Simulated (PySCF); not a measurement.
**Br2O2W (W(O)2(Br)2): density, localisation and related maps**

```yaml
atoms:
  - { symbol: W, position_ang: [0.3594, 0.3594, 0.0000] }
  - { symbol: O, position_ang: [1.5471, 0.6131, -1.1959] }
  - { symbol: O, position_ang: [0.6131, 1.5471, 1.1959] }
  - { symbol: Br, position_ang: [-1.8370, 0.6920, -0.9901] }
  - { symbol: Br, position_ang: [0.6920, -1.8370, 0.9901] }
```

Core potentials replace the inner electrons of W.

Computed with PySCF 2.14.0, RKS B3LYP, W def2-SVP with ECP60, O def2-SVP, Br def2-SVP; non-relativistic Hamiltonian with scalar-relativistic core potentials where named; density fitting.

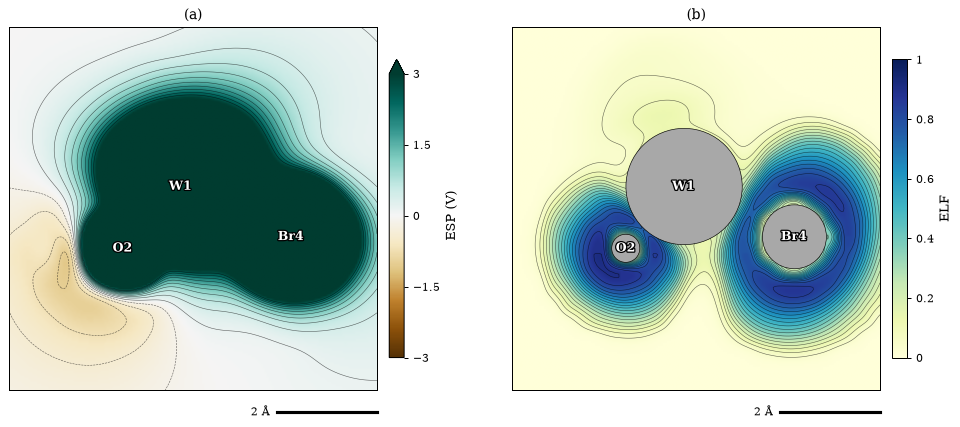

Figure 1. (a) molecular electrostatic potential; (b) ELF on the plane of atoms O2, W1 and Br4. Grey discs cover the atomic cores in the ELF map.

**Interpret the plot.**

The section cuts through W, O and Br sites.
W–O (1.70 Å): the ELF peaks at about 0.75 in the valence shell of O, 0.5 Å from its nucleus, and drops to about 0.40 between the two atoms.
W–Br (2.43 Å): the ELF peaks at about 0.75 in the valence shell of Br, 1.0 Å from its nucleus, and is about 0.50 at the midpoint.
In this plane, outside the dense part of the molecule, the potential is most negative (−1.1 V) near O2.

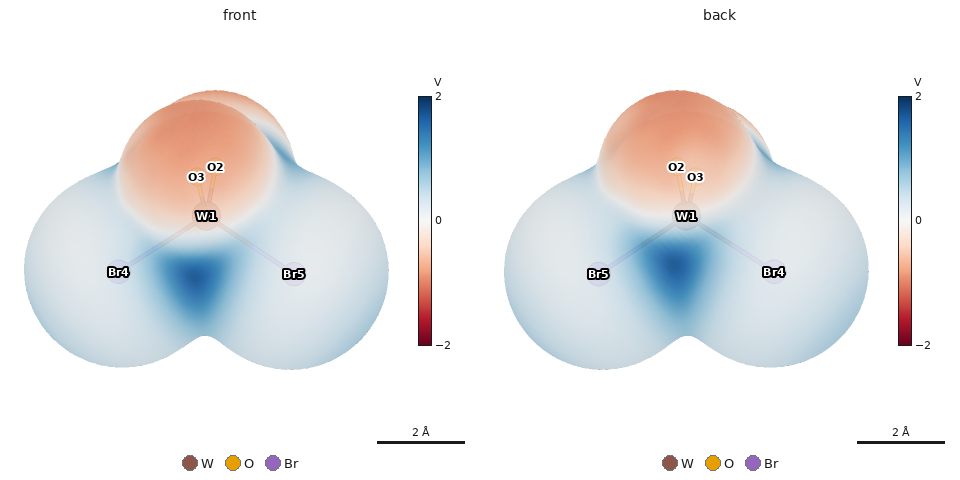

Figure 2. The electrostatic potential painted on the density surface at 0.001 e/bohr³, seen from the front and from behind; red is negative and blue positive.

**Describe the electrostatic potential map.**

The most negative region (about −0.9 V, or −21 kcal/mol for a unit charge) lies over O2 and O3, the most positive (about +1.6 V, or +37 kcal/mol for a unit charge) over W1.

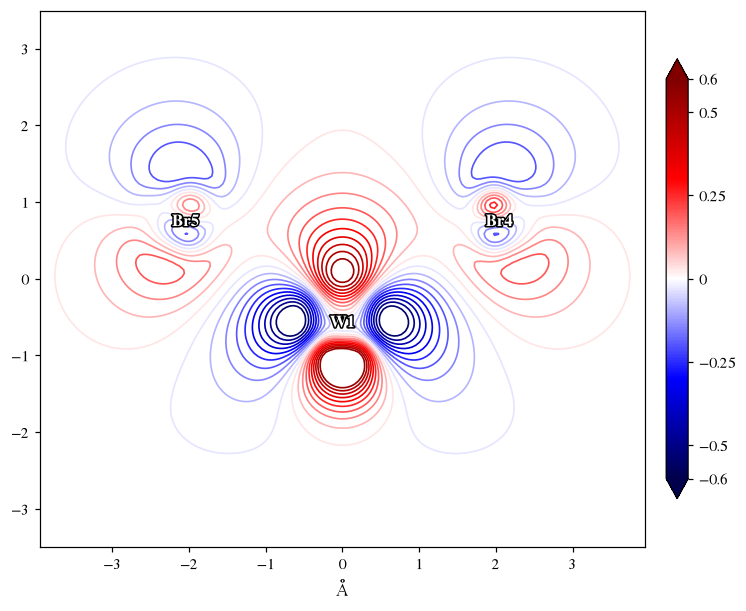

Figure 3. One frontier orbital on the plane of atoms Br4, W1 and Br5 (values in Å⁻³ᐟ²; the overall sign is arbitrary).

**Which orbital is it: HOMO or LUMO?**

The LUMO, at −3.64 eV. By Hirshfeld shares it lies mainly on W1 (about 55 %), Br4 (about 15 %), Br5 (about 15 %), O2 (about 5 %) and O3 (about 5 %).

Timing: the PySCF run behind this (5 atoms in its input) took 14 s (wall time) on 2 threads of AMD EPYC 9B14 (Zen 4). The host was shared, so the time is rough.
